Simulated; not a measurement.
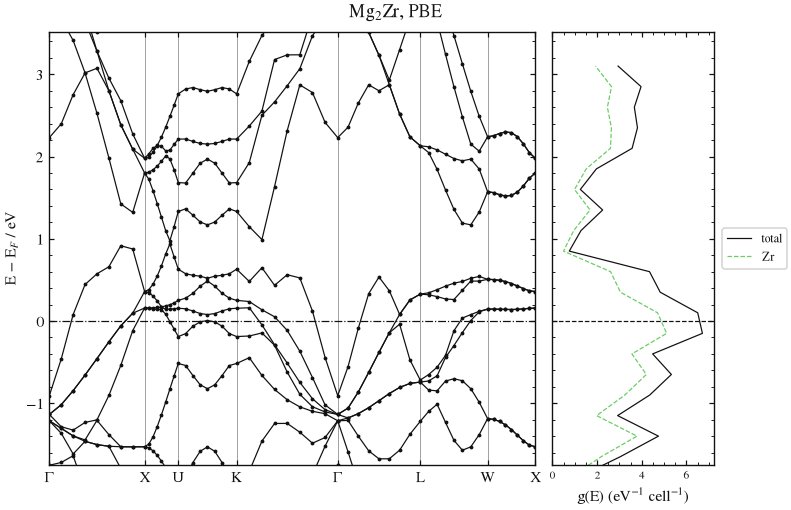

Band structure and density of states. Energies are counted from the Fermi level. The path runs straight from each named point to the next. The partial curves are projected on Löwdin-orthogonalised atomic shells.

The input:

```
crystal:
  lattice:
    - [0.0, 3.559471, 3.559471]
    - [3.559471, 0.0, 3.559471]
    - [3.559471, 3.559471, 0.0]
  atoms:
    - { symbol: Mg, position: [0.625, 0.625, 0.625] }
    - { symbol: Mg, position: [0.125, 0.625, 0.625] }
    - { symbol: Mg, position: [0.625, 0.625, 0.125] }
    - { symbol: Mg, position: [0.625, 0.125, 0.625] }
    - { symbol: Zr, position: [0.0, 0.0, 0.0] }
    - { symbol: Zr, position: [0.25, 0.25, 0.25] }
  symmetry: { tolerance: 0.0003 }
kpoints:
  mp_grid: { grid: [8, 8, 8], shift: [0, 0, 0] }
  band_path:
    path:
      - [0.0, 0.0, 0.0]
      - [0.5, 0.0, 0.5]
      - [0.625, 0.25, 0.625]
      - [0.375, 0.375, 0.75]
      - [0.0, 0.0, 0.0]
      - [0.5, 0.5, 0.5]
      - [0.5, 0.25, 0.75]
      - [0.5, 0.0, 0.5]
    npoints: 8
magnetization:
  spin_polarized: false
scf:
  occupations: { method: fermi_dirac, width: 0.1022 }
  lower_state_search: "off"
  max_iter: 200
hamiltonian:
  pseudopotentials: { kind: paw }
  xc: pbe
basis:
  ecutwfc: 420
  fft_grid_basis: typed
output:
  forces: true
  stress: true
  eigenvalues: true
  bader: true
  populations: true
  elf: true
  write_potential: true
  volumetric_format: npy
  dos:
    e_range: [-12, 8]
    de: 0.05
    projected: { site_lists: { Mg: [Mg], Zr: [Zr] } }
checkpoint:
  read: saved_state
```

Is there a gap at the Fermi level?

A metal: 4 bands cross the Fermi level along this path.

Where is the tallest peak in the window, and which states make it?

The tallest peak in the window is at −0.2 eV; by projected weight it is Zr almost alone.

The structure was built from a prototype or by substitution, so it need not be a known phase. The cell is at 47 GPa in this functional.

Cost: the run behind this (6 atoms in its input) took 2.4 min (wall time) on one thread (processor not recorded). The program was a development build.
